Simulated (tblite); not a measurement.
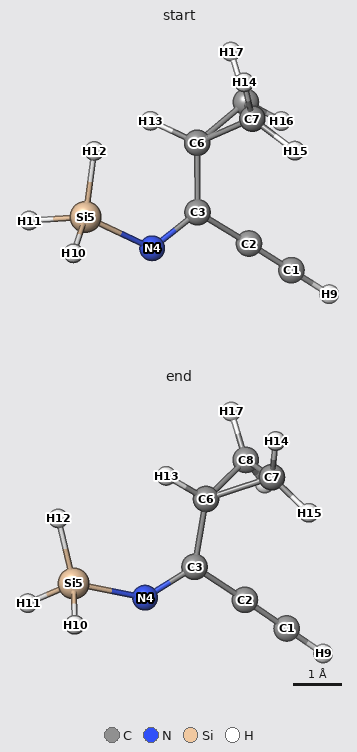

The structure of C6H9NSi before (top) and after (bottom) a relaxation, at one scale.

The picture is a ball-and-stick view, seen at a tilt.

All numbers below come from GFN2-xTB geometry optimisation, gas phase in tblite. 

Q: Describe what moved and what it gained.

A: The largest move after the best rigid fit is that of H12, 0.78 Å. By element the largest moves are H 0.78 Å, C 0.45 Å, Si 0.31 Å, N 0.29 Å. Among the contacts that change: N4–Si5 1.789 → 1.707 Å, C7–H15 1.136 → 1.080 Å, C8–H17 1.124 → 1.079 Å, C7–H14 1.114 → 1.079 Å. Bond angles that change, for instance: C3–N4–Si5 121.7° → 137.6°, N4–Si5–H10 111.3° → 103.5°, C8–C7–H15 111.9° → 118.1°. Among other motions, torsion angles change about C3–C6 by about 25°. After 88 geometry steps the energy has fallen by 60.8 kJ/mol.

Timing: the GFN2-xTB geometry optimisation behind this (17 atoms in its input) took 0.52 s (wall time) on one thread of Arm Neoverse V2, with a peak memory of 0.18 GiB. The host was shared with other jobs.
